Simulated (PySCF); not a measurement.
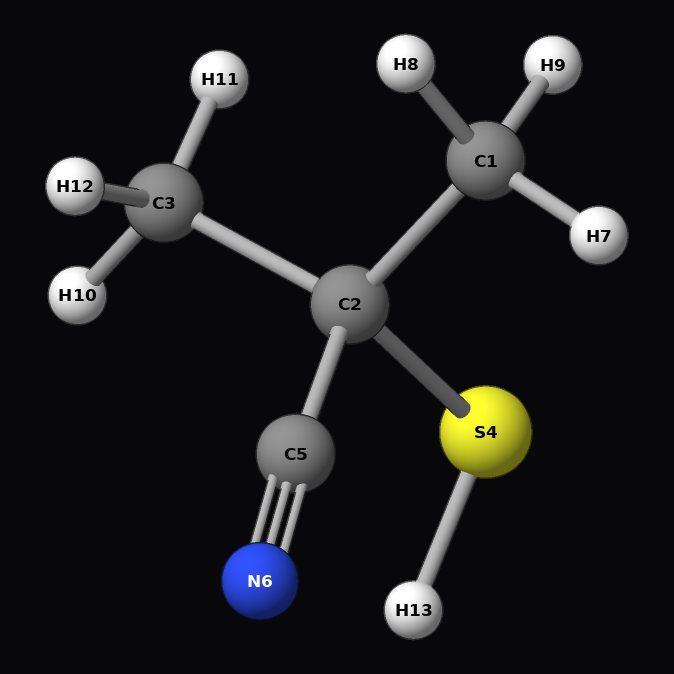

The questions are on isotropic NMR shieldings of the C atoms. Geometry: a frame of a GFN2-xTB molecular-dynamics simulation, not a minimum. Properties computed with GIAO PBE0/pcSseg-1 NMR shielding, non-relativistic, gas phase (PySCF 2.14.0).

Give the isotropic NMR shieldings of the C atoms atom by atom.

```json
{"atom": "C1", "σ (ppm)": "153.2"}
{"atom": "C2", "σ (ppm)": "146.0"}
{"atom": "C3", "σ (ppm)": "147.6"}
{"atom": "C5", "σ (ppm)": "55.7"}
```

Time and hardware: the PBE0/pcSseg-1 NMR shielding run behind this (13 atoms in its input) took 6.1 s of wall time on one thread of AMD EPYC 9R45, with a peak memory of 0.78 GiB. The host was shared with other jobs.
